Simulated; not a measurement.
# K2Sc4Si: from a guess to a relaxed structure

Where does this trial cell of K2Sc4Si go when cell and atoms are let free?

Method: DFT PBE, scalar-relativistic, plane waves, PAW.

1 further run of the same task is left out (it didn't finish).

## 1. The structure to begin with

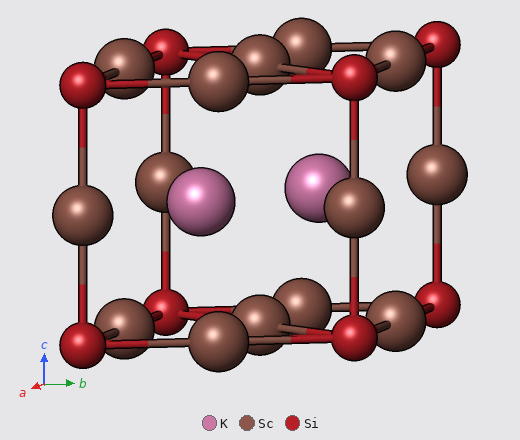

The starting structure, seen slightly off an axis (potassium pink, scandium brown, silicon red). Atoms on the faces are drawn again on the opposite ones.

Structure file:

```xyz
7
Lattice="5.9931 0.0000 0.0000 -2.9966 5.1902 0.0000 0.0000 0.0000 5.6477" Properties=species:S:1:pos:R:3 pbc="T T T"
K     0.0000    3.4601    2.8239
K     2.9966    1.7301    2.8239
Sc    2.9966    0.0000    0.0000
Sc   -1.4983    2.5951    0.0000
Sc    1.4983    2.5951    0.0000
Sc    0.0000    0.0000    2.8239
Si    0.0000    0.0000    0.0000
```

Recipe of the guess: random cell by space group and Wyckoff sites (P6/mmm, No. 191). The dimensions are guesses.

## 2. A first look at the guess

File input.yaml:

```yaml
crystal:
  lattice:
    - [5.99311439, 0.0, 0.0]
    - [-2.9965572, 5.19018931, 0.0]
    - [0.0, 0.0, 5.64772341]
  atoms:
    - { symbol: K, position: [0.33333333, 0.66666667, 0.5] }
    - { symbol: K, position: [0.66666667, 0.33333333, 0.5] }
    - { symbol: Sc, position: [0.5, 0.0, 0.0] }
    - { symbol: Sc, position: [0.0, 0.5, 0.0] }
    - { symbol: Sc, position: [0.5, 0.5, 0.0] }
    - { symbol: Sc, position: [0.0, 0.0, 0.5] }
    - { symbol: Si, position: [0.0, 0.0, 0.0] }
basis:
  ecutwfc: 420
kpoints:
  mp_grid: { grid: [3, 3, 4] }
hamiltonian:
  xc: pbe
scf:
  occupations: { method: gaussian, width: 0.1 }
  lower_state_search: "off"
output:
  forces: true
  stress: true
  eigenvalues: true
```

Started as:

```console
dft run input.yaml --threads 1 --pin off --max-ram 2560MiB --backend cpu --events-out ev --progress --plain --runs-dir out
```

The program printed (excerpt; [...] marks lines left out):

```text
[...]
SCF converged after 8 iterations
Free energy (F): -12250.613928 eV
[...]
E sigma→0 (E₀):  -12250.584393 eV
Entropy (-TS):   -0.059070 eV (-8.439 meV/atom)
Fermi energy:    8.508584 eV
[...]
--- Forces (eV/Å), atoms counted from 1 ---
  atom   1  K     -0.00000000     0.00000000     0.00000000
  atom   2  K     -0.00000000    -0.00000000     0.00000000
  atom   3  Sc     0.00000000     0.00000000     0.00000000
  atom   4  Sc     0.00000000    -0.00000000     0.00000000
  atom   5  Sc     0.00000000     0.00000000     0.00000000
  atom   6  Sc     0.00000000     0.00000000     0.00000000
  atom   7  Si    -0.00000000     0.00000000     0.00000000
[...]
--- Stress (GPa, compression-positive) ---
        3.494218       0.000000       0.000000
        0.000000       3.494218       0.000000
        0.000000       0.000000       6.013528
  P = ⅓ Tr σ = 4.3340 GPa (43.340 kbar)
--- Band table (eV; the first three rows and the last of 9) ---
[...]
```

Wall time 3.4 s (1 thread of Intel Xeon Platinum 8488C (Sapphire Rapids), shared host); peak memory 0.48 GiB.

The probe gives pressure 4.3 GPa, largest force 0.00 eV/Å, gap on this mesh none (metal). A guess like this is first relaxed loosely on the coarse mesh.

## 3. Rough relaxation on the coarse mesh

Edit input.yaml of step 2 so:

```diff
@@ -26 +26,6 @@
   eigenvalues: true
+relax:
+  adjacent_minimum: "off"
+  f_tol: 0.04
+  max_steps: 70
+  cell: { stress_tol: 0.4 }
```

Started as:

```console
dft run input.yaml --threads 1 --pin off --max-ram 2560MiB --backend cpu --events-out ev --progress --plain --runs-dir out
```

The program printed:

```text
Warning: RAYON_NUM_THREADS=1 ignored (pool sized by the plan → 1); use --threads N
Engine: dft, x86_64-unknown-linux-gnu
Pseudopotentials: kind: paw
Pseudopotential: K, paw, valence charge 9, recommended cutoff 420 eV (normal), K.paw
Pseudopotential: Sc, paw, valence charge 11, recommended cutoff 420 eV (normal), Sc.paw
Pseudopotential: Si, paw, valence charge 4, recommended cutoff 420 eV (normal), Si.paw
Functional definition: PBE
  parameter kappa = 0.804
  parameter beta = 0.06672455060314922
  exchange = pbe_x(kappa = kappa, mu = beta*pi^2/3)
  correlation = pbe_c(beta = beta)
Crystal: 7 atoms, lattice volume = 175.675 Å³
Basis set: ecut = 420 eV, 3433 PW (Γ), exchange–correlation on 90×90×80 points (8 copies of the dense FFT grid, shifted against one another)
Bands: 40, of which v1, the nominal top of the filled ones, is band 33 counted from 1 (32 counted from 0)
Symmetry: 24 space group operations
Space group: P6/mmm (ITA 191), of the structure as read, at distance tolerance 5.6e-5 Å
k-points: 9 of 36
Non-local potential: K, projectors of the file, l = 0: 3, l = 1: 2, l = 2: 2
Non-local potential: Sc, projectors of the file, l = 0: 3, l = 1: 2, l = 2: 3, l = 3: 1
Non-local potential: Si, projectors of the file, l = 0: 2, l = 1: 2, l = 2: 2
PAW form: soft (Blöchl's): semilocal exchange-correlation on the pseudo side does not see the compensation charge
PAW one-centre angular grid: K, 110 points (default); XC on 64 Gauss nodes
PAW one-centre angular grid: Sc, 590 points (default); XC on 64 Gauss nodes
PAW one-centre angular grid: Si, 110 points (default); XC on 64 Gauss nodes
Initial density: superposition of atomic densities (neutral atoms: chi_scale 0, normalization atom), corrected by the library's trained network
Initial wavefunctions: pseudopotential atomic-orbital guess
Functional: x = pbe(κ = 0.804, μ = 0.2195149727645171), c = pbe(β = 0.06672455060314922)
SCF iter   1: F=—  HF=-12250.626021 eV  |F-HF|=—  |Δ(HF+E_count)|=         —  Δρ=5.88e-3  dr2=1.85e-1  ethr=1.77e-3  ⟨swp⟩=6.9  Hψ=1543  notcnv=0
preconditioner: auto → Kerker (q_TF=auto, 2.318 Å⁻¹)  [metal: Δε(μ)=0.095 eV  Ē_g=7.712 eV  σ=0.100 eV  W_gap=0.46  n_scr=28 (ndim 8)  ℏωp=15.3 eV  f_vac=0.000  D(μ)=11.56/eV (n_scr^D=132)]
SCF iter   2: F=—  HF=-12250.615028 eV  |F-HF|=—  |Δ(HF+E_count)|=   1.10e-2  Δρ=2.96e-3  dr2=2.38e-2  ethr=2.81e-4  ⟨swp⟩=1.0  Hψ=432  notcnv=0
SCF iter   3: F=—  HF=-12250.613797 eV  |F-HF|=—  |Δ(HF+E_count)|=   1.23e-3  Δρ=8.49e-4  dr2=1.39e-3  ethr=3.61e-5  ⟨swp⟩=1.9  Hψ=382  notcnv=0
SCF iter   4: F=—  HF=-12250.613954 eV  |F-HF|=—  |Δ(HF+E_count)|=   1.57e-4  Δρ=2.24e-4  dr2=1.28e-4  ethr=2.11e-6  ⟨swp⟩=2.0  Hψ=430  notcnv=0
SCF iter   5: F=—  HF=-12250.613965 eV  |F-HF|=—  |Δ(HF+E_count)|=   1.08e-5  Δρ=7.48e-5  dr2=2.02e-5  ethr=1.93e-7  ⟨swp⟩=3.1  Hψ=655  notcnv=0
SCF iter   6: F=—  HF=-12250.613928 eV  |F-HF|=—  |Δ(HF+E_count)|=   3.66e-5  Δρ=2.58e-5  dr2=2.96e-6  ethr=3.05e-8  ⟨swp⟩=2.3  Hψ=510  notcnv=0
SCF iter   7: F=—  HF=-12250.613928 eV  |F-HF|=—  |Δ(HF+E_count)|=   5.19e-7  Δρ=1.02e-5  dr2=4.20e-7  ethr=4.49e-9  ⟨swp⟩=2.0  Hψ=568  notcnv=0
SCF iter   8: F=-12250.613928 eV  HF=-12250.613928 eV  |F-HF|=2.65e-8  |Δ(HF+E_count)|=   8.20e-9  Δρ=3.25e-6  dr2=3.59e-8  ethr=1.52e-10  ⟨swp⟩=8.3  Hψ=1338  notcnv=0
SCF 1 converged in 8 iterations: F = -12250.613928 eV  dr2 = 3.59e-8
relax step   1: F+E_penalty+E_count = -12250.61392782 eV  Δ(F+E_penalty+E_count) = +0.000e0 eV  max|allowed force component| = 1.586e-17 eV/Å  Δτ_max = 0.0000 Å  P = +4.334 GPa  Ω = 175.675 Å³  (8 SCF iters, dr2 threshold 1.00e-7 eV, accepted)
Crystal: 7 atoms, lattice volume = 194.747 Å³
Basis set: ecut = 420 eV, 3817 PW (Γ), exchange–correlation on 90×90×80 points (8 copies of the dense FFT grid, shifted against one another)
Initial density: handed on by an earlier stage of this run
Initial wavefunctions: those handed on with the density
iter 1 solved again at ethr=1.59e-3 eV; its pass at ethr=3.10e-3 eV (dr2=1.05e0 eV) is discarded
SCF iter   1: F=—  HF=-12250.983218 eV  |F-HF|=—  |Δ(HF+E_count)|=         —  Δρ=1.12e-2  dr2=1.06e0  ethr=1.59e-3  ⟨swp⟩=1.0  Hψ=1733  notcnv=0
preconditioner: auto → Kerker (q_TF=auto, 2.278 Å⁻¹)  [metal: Δε(μ)=0.082 eV  Ē_g=2.545 eV  σ=0.100 eV  W_gap=0.43  n_scr=28 (ndim 8)  ℏωp=11.3 eV  f_vac=0.000  D(μ)=12.38/eV (n_scr^D=132)]
SCF iter   2: F=—  HF=-12250.925283 eV  |F-HF|=—  |Δ(HF+E_count)|=   5.79e-2  Δρ=3.48e-3  dr2=1.04e-1  ethr=1.59e-3  ⟨swp⟩=1.7  Hψ=369  notcnv=0
SCF iter   3: F=—  HF=-12250.914981 eV  |F-HF|=—  |Δ(HF+E_count)|=   1.03e-2  Δρ=1.42e-3  dr2=1.40e-2  ethr=1.57e-4  ⟨swp⟩=2.0  Hψ=386  notcnv=0
SCF iter   4: F=—  HF=-12250.911580 eV  |F-HF|=—  |Δ(HF+E_count)|=   3.40e-3  Δρ=4.60e-4  dr2=1.29e-3  ethr=2.12e-5  ⟨swp⟩=2.0  Hψ=436  notcnv=0
SCF iter   5: F=—  HF=-12250.911243 eV  |F-HF|=—  |Δ(HF+E_count)|=   3.37e-4  Δρ=1.97e-4  dr2=1.07e-4  ethr=1.95e-6  ⟨swp⟩=2.0  Hψ=439  notcnv=0
SCF iter   6: F=—  HF=-12250.911228 eV  |F-HF|=—  |Δ(HF+E_count)|=   1.52e-5  Δρ=6.58e-5  dr2=1.26e-5  ethr=1.62e-7  ⟨swp⟩=2.0  Hψ=610  notcnv=0
SCF iter   7: F=-12250.911229 eV  HF=-12250.911229 eV  |F-HF|=6.59e-8  |Δ(HF+E_count)|=   1.34e-6  Δρ=1.46e-5  dr2=5.92e-7  ethr=1.06e-9  ⟨swp⟩=5.3  Hψ=1647  notcnv=0
SCF 2 converged in 7 iterations: F = -12250.911229 eV  dr2 = 5.92e-7
relax step   2: F+E_penalty+E_count = -12250.91122914 eV  Δ(F+E_penalty+E_count) = -2.973e-1 eV  max|allowed force component| = 3.304e-18 eV/Å  Δτ_max = 0.0000 Å  P = +0.495 GPa  Ω = 194.747 Å³  energy of the carried Pulay correction = -2.139e-3 eV  (7 SCF iters, dr2 threshold 7.00e-7 eV, accepted)
Crystal: 7 atoms, lattice volume = 197.878 Å³
Basis set: ecut = 420 eV, 3867 PW (Γ), exchange–correlation on 90×90×80 points (8 copies of the dense FFT grid, shifted against one another)
iter 1 solved again at ethr=7.88e-5 eV; its pass at ethr=3.10e-3 eV (dr2=5.20e-2 eV) is discarded
SCF iter   1: F=—  HF=-12250.935063 eV  |F-HF|=—  |Δ(HF+E_count)|=         —  Δρ=2.80e-3  dr2=5.47e-2  ethr=7.88e-5  ⟨swp⟩=1.1  Hψ=1708  notcnv=0
preconditioner: auto → Kerker (q_TF=auto, 2.272 Å⁻¹)  [metal: Δε(μ)=0.064 eV  Ē_g=2.525 eV  σ=0.100 eV  W_gap=0.35  n_scr=28 (ndim 8)  ℏωp=11.2 eV  f_vac=0.000  D(μ)=13.85/eV (n_scr^D=150)]
SCF iter   2: F=—  HF=-12250.932230 eV  |F-HF|=—  |Δ(HF+E_count)|=   2.83e-3  Δρ=1.04e-3  dr2=4.94e-3  ethr=7.88e-5  ⟨swp⟩=1.6  Hψ=367  notcnv=0
SCF iter   3: F=—  HF=-12250.931674 eV  |F-HF|=—  |Δ(HF+E_count)|=   5.56e-4  Δρ=4.14e-4  dr2=7.22e-4  ethr=7.49e-6  ⟨swp⟩=1.9  Hψ=373  notcnv=0
SCF iter   4: F=—  HF=-12250.931532 eV  |F-HF|=—  |Δ(HF+E_count)|=   1.41e-4  Δρ=9.69e-5  dr2=6.01e-5  ethr=1.09e-6  ⟨swp⟩=2.0  Hψ=446  notcnv=0
SCF iter   5: F=—  HF=-12250.931616 eV  |F-HF|=—  |Δ(HF+E_count)|=   8.31e-5  Δρ=3.50e-5  dr2=4.67e-6  ethr=9.10e-8  ⟨swp⟩=2.0  Hψ=427  notcnv=0
SCF iter   6: F=-12250.931614 eV  HF=-12250.931615 eV  |F-HF|=2.30e-7  |Δ(HF+E_count)|=   9.06e-7  Δρ=1.20e-5  dr2=4.20e-7  ethr=1.06e-9  ⟨swp⟩=7.7  Hψ=1488  notcnv=0
SCF 3 converged in 6 iterations: F = -12250.931614 eV  dr2 = 4.20e-7
relax step   3: F+E_penalty+E_count = -12250.93161442 eV  Δ(F+E_penalty+E_count) = -2.039e-2 eV  max|allowed force component| = 6.278e-18 eV/Å  Δτ_max = 0.0000 Å  P = +0.106 GPa  Ω = 197.878 Å³  energy of the carried Pulay correction = -2.472e-3 eV  (6 SCF iters, dr2 threshold 7.00e-7 eV, accepted)
Basis set: ecut = 420 eV, 3867 PW (Γ), exchange–correlation on 90×90×90 points (8 copies of the dense FFT grid, shifted against one another)
Initial wavefunctions: pseudopotential atomic-orbital guess (no wavefunctions were taken with the density)
iter 1 solved again at ethr=4.21e-6 eV; its pass at ethr=3.10e-3 eV (dr2=2.78e-3 eV) is discarded
SCF iter   1: F=—  HF=-12250.933985 eV  |F-HF|=—  |Δ(HF+E_count)|=         —  Δρ=1.24e-4  dr2=4.51e-6  ethr=4.21e-6  ⟨swp⟩=3.1  Hψ=2193  notcnv=0
eigensolver tolerance schedule: the retry pair's looser diagonalisation over-reported the residual by 614.11 of it (diagonalisation noise at 5.03 of the residual, at the tolerance the schedule requests for it); recorded, not acted on — ethr = c·dr2/N_el stays at c = 1.0e-1
preconditioner: auto → Kerker (q_TF=auto, 2.272 Å⁻¹)  [metal: Δε(μ)=0.045 eV  Ē_g=2.534 eV  σ=0.100 eV  W_gap=0.25  n_scr=28 (ndim 8)  ℏωp=11.2 eV  f_vac=0.000  D(μ)=14.03/eV (n_scr^D=150)]
SCF iter   2: F=—  HF=-12250.934037 eV  |F-HF|=—  |Δ(HF+E_count)|=   5.24e-5  Δρ=6.62e-5  dr2=1.24e-6  ethr=6.84e-9  ⟨swp⟩=3.1  Hψ=750  notcnv=0
SCF iter   3: F=—  HF=-12250.934040 eV  |F-HF|=—  |Δ(HF+E_count)|=   3.37e-6  Δρ=6.01e-6  dr2=3.93e-8  ethr=1.88e-9  ⟨swp⟩=2.1  Hψ=567  notcnv=0
SCF iter   4: F=—  HF=-12250.934040 eV  |F-HF|=—  |Δ(HF+E_count)|=   1.92e-8  Δρ=1.32e-6  dr2=6.11e-9  ethr=5.95e-11  ⟨swp⟩=2.1  Hψ=450  notcnv=0
iter 5 did not close the SCF: its close was put off for the readings that it lacked (scf_convergence_deferred on its scf_iter line)
SCF iter   5: F=-12250.934040 eV  HF=-12250.934040 eV  |F-HF|=1.71e-10  |Δ(HF+E_count)|=  4.84e-10  Δρ=4.67e-7  dr2=6.79e-10  ethr=9.26e-12  ⟨swp⟩=2.0  Hψ=423  notcnv=0
SCF iter   6: F=-12250.934040 eV  HF=-12250.934040 eV  |F-HF|=1.60e-10  |Δ(HF+E_count)|=  6.18e-11  Δρ=1.93e-7  dr2=2.10e-10  ethr=1.03e-12  ⟨swp⟩=3.9  Hψ=1225  notcnv=0
SCF 4 converged in 6 iterations: F = -12250.934040 eV  dr2 = 2.10e-10
relax step   4: F+E_penalty+E_count = -12250.93404045 eV  Δ(F+E_penalty+E_count) = -2.426e-3 eV  max|allowed force component| = 6.939e-18 eV/Å  Δτ_max = 0.0000 Å  P = +0.105 GPa  Ω = 197.878 Å³  stress off target by 3.99e-1 GPa  SCF on the basis re-selected at this cell (its energy is not comparable with the rows above)  (6 SCF iters)
basis re-selected at this cell: Δ(F+E_penalty+E_count) = -2.426e-3 eV, ΔP = -0.001 GPa vs the last step (what re-selecting the basis moved, of the pressure what is left beyond the Pulay correction that the steps carried, after the strain that the cell walked since its last selection, with what the two solves' SCF thresholds leave and, on support functions, any second-order correction that the steps lacked; it is no measure of the basis error at this ecutwfc). The dense FFT grid was sized anew with the basis: this SCF ran on 45×45×45 points, the steps before it on 45×45×40, so part of this shift can come from that change (see relax.cell in the input reference). This SCF's stress stands 3.99e-1 GPa from its target on what of the cell is left free (relax.cell.stress_tol is 4.00e-1 GPa) and its largest allowed force component is 6.94e-18 eV/Å (relax.f_tol is 4.00e-2 eV/Å): within both
SCF converged after 6 iterations
Free energy (F): -12250.934040 eV
Harris-Foulkes:  -12250.934040 eV  (|F-HF|=1.60e-10)
Internal energy: -12250.863913 eV  (E = F + TS)
E sigma→0 (E₀):  -12250.898977 eV
Entropy (-TS):   -0.070127 eV (-10.018 meV/atom)
Fermi energy:    7.258668 eV
--- Per-component energies (eV) ---
  E_band       = -943.008629
  E_kinetic    = 1585.619275
  E_local      = -4997.467148  (includes V_loc(G=0)·N_el)
  E_nonlocal   = 388.615277
  E_hartree    = 1746.980289
  E_xc         = -738.242854
  E_vxc        = -887.116713  (∫ρ·V_xc dr)
  E_paw        = -5899.620072  (= ΣΔE_a)
  E_vpaw       = -526.619678  (= ΣTr[D̂ρ^β])
  E_aug_tail   = 0.000040  (compensation charges beyond the density's cutoff)
  E_ewald      = -4336.748722
  E_smearing   = -0.070127  (= −TS)
  E_closure    = 0.000000  (closes the sum)
  Σ components = -12250.934040   (vs F -12250.934040, Δ=0.00e0)
--- Forces (eV/Å), atoms counted from 1 ---
  atom   1  K     -0.00000000    -0.00000000     0.00000000
  atom   2  K      0.00000000     0.00000000     0.00000000
  atom   3  Sc    -0.00000000     0.00000000     0.00000000
  atom   4  Sc     0.00000000     0.00000000     0.00000000
  atom   5  Sc     0.00000000     0.00000000     0.00000000
  atom   6  Sc     0.00000000     0.00000000     0.00000000
  atom   7  Si     0.00000000    -0.00000000     0.00000000
  max |Σ_I F_I| component: 1.67e-29 eV/Å
--- Stress (GPa, compression-positive) ---
       -0.042422      -0.000000       0.000000
       -0.000000      -0.042422       0.000000
        0.000000       0.000000       0.399023
  P = ⅓ Tr σ = 0.1047 GPa (1.047 kbar)
--- Band table (eV; the first three rows and the last of 9) ---
  k-point 0: bands = ["-43.2793", "-42.5878", "-42.5288", "-42.5288", "-23.8121", "-23.7439", "-22.0115", "-22.0115", "-21.6394", "-21.3850", "-21.3296", "-21.2697", "-21.2697", "-21.2642", "-21.2642", "-21.0405", "-20.9243", "-20.9243", "-7.5580", "-7.5580", "-7.3517", "-7.2587", "-7.2337", "-7.2337", "-0.2132", "4.3534", "5.8116", "5.8316", "5.8600", "5.8600", "6.6620", "6.6620", "6.9010", "6.9010", "7.0883", "7.7673", "7.7673", "8.2253", "8.2810", "8.8971"]
  k-point 1: bands = ["-43.2793", "-42.5878", "-42.5288", "-42.5288", "-23.8131", "-23.7435", "-22.0115", "-22.0115", "-21.6395", "-21.3857", "-21.3279", "-21.2698", "-21.2698", "-21.2642", "-21.2642", "-21.0405", "-20.9243", "-20.9243", "-7.5560", "-7.5560", "-7.3623", "-7.2547", "-7.2342", "-7.2342", "-0.1144", "4.3135", "5.0247", "5.7900", "5.7900", "6.5322", "6.6748", "6.6748", "6.8014", "6.9837", "6.9837", "7.7815", "7.7815", "8.0815", "8.5522", "8.5522"]
  k-point 2: bands = ["-43.2793", "-42.5878", "-42.5288", "-42.5288", "-23.8141", "-23.7432", "-22.0115", "-22.0115", "-21.6395", "-21.3864", "-21.3262", "-21.2699", "-21.2699", "-21.2642", "-21.2642", "-21.0405", "-20.9243", "-20.9243", "-7.5539", "-7.5539", "-7.3727", "-7.2508", "-7.2347", "-7.2347", "-0.0057", "4.0165", "5.0476", "5.7293", "5.7293", "6.6034", "6.6888", "6.6888", "6.7894", "7.0549", "7.0549", "7.6835", "7.7958", "7.7958", "8.3115", "8.3115"]
  k-point 8: bands = ["-43.2793", "-42.5584", "-42.5584", "-42.5289", "-23.7793", "-23.7793", "-22.0108", "-22.0108", "-21.6397", "-21.2981", "-21.2981", "-21.2700", "-21.2195", "-21.2195", "-21.2192", "-21.0920", "-21.0920", "-20.9724", "-7.6084", "-7.3964", "-7.3964", "-7.3113", "-7.3113", "-7.1820", "0.3532", "4.3449", "4.3449", "4.4785", "6.3361", "6.3361", "6.8695", "6.8695", "7.5097", "7.6537", "7.6537", "7.7241", "7.8998", "7.8998", "7.9308", "8.1027"]
--- Relaxed structure (3 steps of the walk, 3 accepted, 1 SCFs on fresh bases) ---
  F+E_penalty+E_count = -12250.93404045 eV   max|allowed force component| = 6.939e-18 eV/Å   (the final SCF, on the basis selected at the relaxed cell)
  cell:  # Å, volume = 197.8778 Å³
    - [6.155488374719739, 2.9649634365012147e-9, 0.0]
    - [-3.0777441899276026, 5.330809303724598, 0.0]
    - [0.0, 0.0, 6.030333826602121]
  atoms:
    - { symbol: K, position: [0.3333333333333333, 0.6666666666666666, 0.49999999999999994] }
    - { symbol: K, position: [0.6666666666666666, 0.3333333333333333, 0.49999999999999994] }
    - { symbol: Sc, position: [0.5, -5.169878828456423e-26, 0.0] }
    - { symbol: Sc, position: [-5.551115123125783e-17, 0.49999999999999994, 0.0] }
    - { symbol: Sc, position: [0.49999999999999994, 0.5, 0.0] }
    - { symbol: Sc, position: [-1.263749132717234e-35, -3.4456614454441183e-35, 0.49999999999999994] }
    - { symbol: Si, position: [6.566010985074394e-35, 1.501954985694157e-35, 0.0] }
```

Run time: 15 s. Hardware: 1 thread of Intel Xeon Platinum 8488C (Sapphire Rapids), shared host; peak memory 0.5 GiB.

The steps of the relaxation:

```csv
step,energy from step 1 (eV/cell),largest force component (eV/Å),pressure (GPa),volume (Å³)
1,0.0000,0.0000,4.33,175.67
2,-0.2973,0.0000,0.50,194.75
3,-0.3177,0.0000,0.11,197.88
4,-0.3201,0.0000,0.10,197.88
```

Step 1 is the start. Step 4 repeats the geometry before it on a plane-wave basis chosen anew for that cell, so its energy need not be comparable with the rows above.

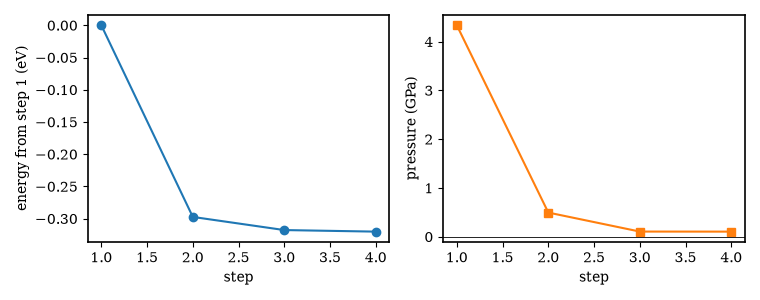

Energy and pressure along the relaxation.

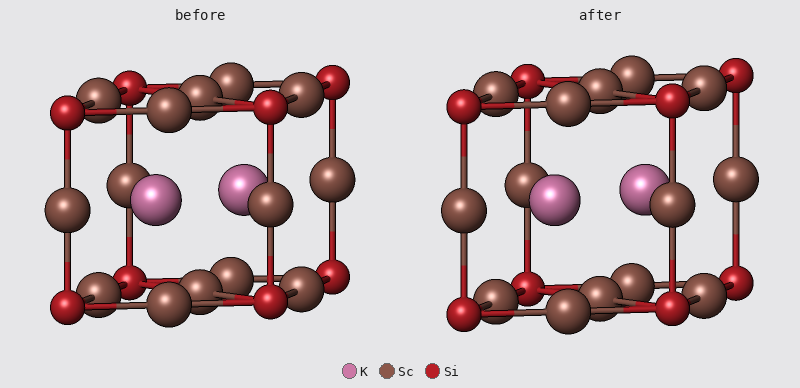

The structure before (left) and after (right) the relaxation, drawn at the same scale.

|  | before | after | change |
| --- | --- | --- | --- |
| a (Å) | 5.993 | 6.155 | +2.7 % |
| b (Å) | 5.993 | 6.155 | +2.7 % |
| c (Å) | 5.648 | 6.030 | +6.8 % |
| volume (Å³/atom) | 25.10 | 28.27 | +12.6 % |
| shortest distance (Å) | 2.824 | 3.015 | +6.8 % |
| space group (0.01 Å) | P6/mmm | P6/mmm | same |

The run keeps the 24 symmetry operations of the start, so it could not have lowered the symmetry.

(Part 1 of 2 ends here.)
